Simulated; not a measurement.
# Single-point calculation, with input and output: CdSiH4O2

System: CdSiH4O2, SMILES [OH][Cd][O][SiH3].
Method: RKS B97M-V/def2-TZVPP.

The geometry comes from this level: PBE0-D4/def2-TZVP.

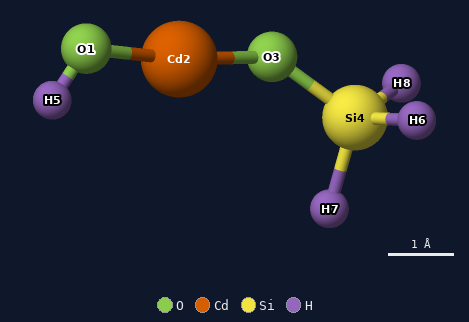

Fig. 1: The structure as given in the input (ball-and-stick view, seen at a tilt; atoms are numbered from 1 in the order of the input). Sticks mark near contacts. Bond lengths as drawn: Cd–O 1.95 Å, H–O 0.96 Å, H–Si 1.49 Å and O–Si 1.62 Å.

Input
```yaml
crystal:
  periodic: [false, false, false]
  atoms:
    - {symbol: O, position_ang: [0.403904, 2.572755, -2.278414]}
    - {symbol: Cd, position_ang: [0.179835, 0.913714, -1.273042]}
    - {symbol: O, position_ang: [0.067571, -0.831523, -0.405971]}
    - {symbol: Si, position_ang: [-0.058577, -1.336796, 1.132012]}
    - {symbol: H, position_ang: [-0.287863, 3.211337, -2.090008]}
    - {symbol: H, position_ang: [1.116193, -0.923325, 1.957107]}
    - {symbol: H, position_ang: [-1.273887, -0.784534, 1.804279]}
    - {symbol: H, position_ang: [-0.147185, -2.821638, 1.154027]}
basis:
  gaussian: {orbitals: def2-TZVPP}
hamiltonian: {xc: {name: B97M-V}}
multiplicity: 3
output: {forces: true}
```

Launched with:
```bash
dft run in.yaml --threads 4 --pin off --events-out ev --progress --plain --max-ram 10444MiB
```

Log
```
Error: YAML parse error: error: line 15 column 1: unknown field `multiplicity`, expected one of crystal, accuracy, basis, kpoints, hamiltonian, magnetization, projection, total_charge, correlation, batch, efield, external_charges, scf, relax, neb, saddle, md, ramp, phonons, dielectric, real_time, elastic, magnetic_configurations, gw, evaluate, workflow, output, checkpoint, execution
  --> <input>:15:1
   |
13 |   gaussian: {orbitals: def2-TZVPP}
14 | hamiltonian: {xc: {name: B97M-V}}
15 | multiplicity: 3
   | ^ unknown field `multiplicity`, expected one of crystal, accuracy, basis, kpoints, hamiltonian, magnetization, projection, total_charge, correlation, batch, efield, external_charges, scf, relax, neb, saddle, md, ramp, phonons, dielectric, real_time, elastic, magnetic_configurations, gw, evaluate, workflow, output, checkpoint, execution
16 | output: {forces: true}
   |
```

Outcome

- outcome: refused by the program
- hardware: 4 threads of Arm Neoverse V1, 23 GiB of memory available, shared host

What went wrong

A setting was made wrong on purpose: key. The program refused the input: “YAML parse error: error: line 15 column 1: unknown field `multiplicity`, expected one of crystal, accuracy, basis, kpoints, hamiltonian, magnetization, projection, total_charge, correlation, batch, efield, external_charges, scf, relax, neb, saddle, md, ramp, phonons, dielectric, real_time, elastic, …”

The run behind this (8 atoms in its input) lasted 0.05 s of wall time on 4 threads of Arm Neoverse V1. The machine was shared, and the program was a development build.
